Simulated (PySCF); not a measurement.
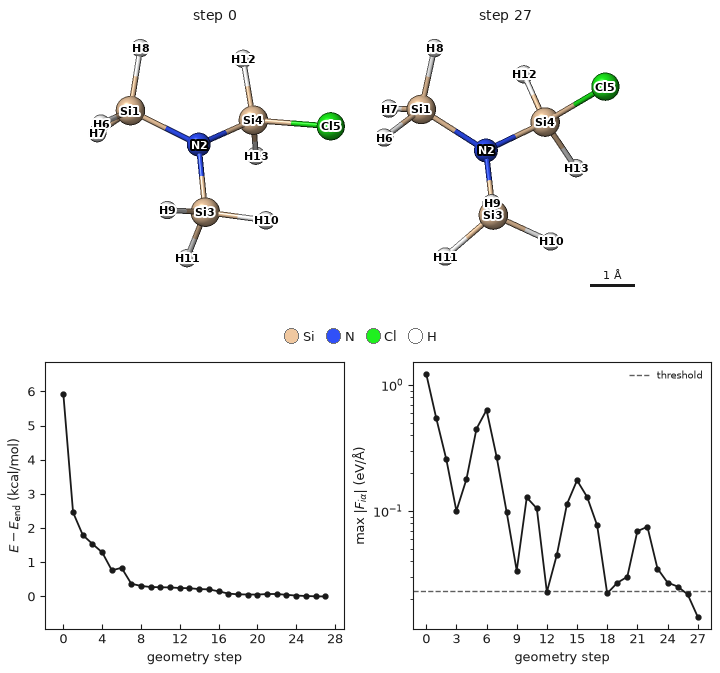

First and last geometry of a relaxation of Si$_{3}$NH$_{8}$Cl, with the history of the run. Style: ball-and-stick. Shown at a tilt.

The start comes from GFN2-xTB.

These are results of PBE0-D3(BJ)/def2-SVP geometry optimisation, gas phase in PySCF 2.14.0, density-fitted response routines, not measurements. 

Q: Did the run converge, and what did it change?

A: It converged. The atom that moves furthest after the best rigid fit is Cl5 (1.06 Å). By element the largest moves are Cl 1.06 Å, H 0.96 Å, N 0.25 Å, Si 0.10 Å. Near-neighbour distances that change, for instance: Si4–Cl5 2.001 → 2.074 Å, Si1–H6 1.459 → 1.493 Å, Si1–H7 1.466 → 1.493 Å, N2–Si3 1.753 → 1.761 Å. Bond angles that change, for instance: N2–Si3–H9 106.6° → 111.6°, N2–Si1–H8 107.5° → 110.6°, H9–Si3–H11 111.1° → 108.4°. Among other motions, groups turn about N2–Si3 by about 35°, N2–Si4 by about 35°. The energy falls by 5.92 kcal/mol in 27 geometry steps. Largest force component: 1.2 eV/Å at the start, 0.015 eV/Å at the end. The forces were under the threshold at step 12 (counted from 0), but the run went on from there. The run took roughly 3 core-minutes on a shared host.
